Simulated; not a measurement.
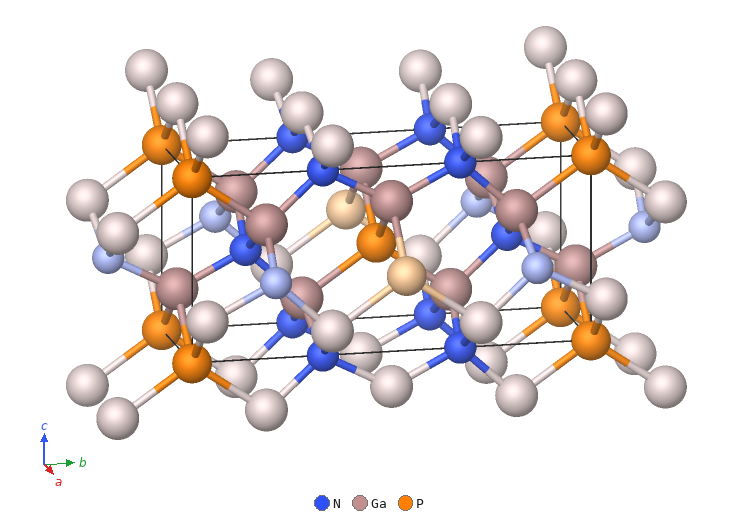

The crystal in a ball-and-stick representation, seen slightly off an axis. Thin lines show the conventional unit cell, with boundary atoms drawn in all their periodic places. Periodic images bonded to atoms of the box are shown as well, in fainter colours.

Ga₃PN₂, space group Imm2 (No. 44), a = 3.402 Å, b = 10.249 Å, c = 4.789 Å, α = 90.00°, β = 90.00°, γ = 90.00°. The structure was taken from a structure type filled with these elements by a generator (whether the compound takes this form wasn't checked). Earlier steps of the study, as a rule a relaxation of our own, may have changed the cell and positions, so they can lie some per cent off the listed ones. A calculation with the program used it as input.

This one geometry was computed with an electronic-structure code (DFT, plane waves, PAW) at five levels of theory: r2SCAN, PBE, PBE0, PBE with spin-orbit coupling and HSE06. It was relaxed beforehand with r2SCAN.

Question: Which level gives the highest pressure at this volume, and what does that say about its equilibrium volume?

Answer: Highest: PBE (4.4 GPa) and PBE with spin-orbit coupling (4.4 GPa), which points to the largest equilibrium volume. Lowest, with the smallest volume: r2SCAN (0.0 GPa), PBE0 (0.0 GPa) and HSE06 (0.2 GPa). Levels within 0.5 GPa of each other can't be told apart.

Question: How does the band gap change with the level of theory?

Answer: PBE: a gap of 0.15 eV, indirect; PBE with spin-orbit coupling: a gap of 0.16 eV, indirect; r2SCAN: a gap of 0.50 eV, indirect; HSE06: a gap of 1.04 eV, indirect; PBE0: a gap of 1.70 eV, indirect.

Question: Collect the results in a table.

Answer:
| level | cutoff (eV) | k-mesh of the run's cell | gap (eV) | pressure (GPa) |
| --- | --- | --- | --- | --- |
| r2SCAN | 500 | 10×10×10 | 0.50 | 0.0 |
| PBE | 420 | 10×10×10 | 0.15 | 4.4 |
| PBE0 | 420 | 6×6×6 | 1.70 | 0.0 |
| PBE with spin-orbit coupling | 420 | 10×10×10 | 0.16 | 4.4 |
| HSE06 | 420 | 6×6×6 | 1.04 | 0.2 |

Gaps are taken on the k-mesh, the band path or extra points of each run.

Timing: 5 timed runs behind this (inputs of 6 atoms) took 12 s to 3.1 min of wall time each (median 56 s), on 4 threads of Intel Xeon Platinum 8375C (Ice Lake). Among them: PBE band structure, 12 s; r2SCAN single point, 23 s; HSE06 single point, 3 min; PBE0 single point, 3.1 min. Launch command: `dft run input.yaml --threads 4 --pin off --max-ram 6451MiB --backend cpu --events-out ev --progress --plain --runs-dir out`. This isn't a like-for-like benchmark. The hosts were shared, so the times are rough. The program was a development build.
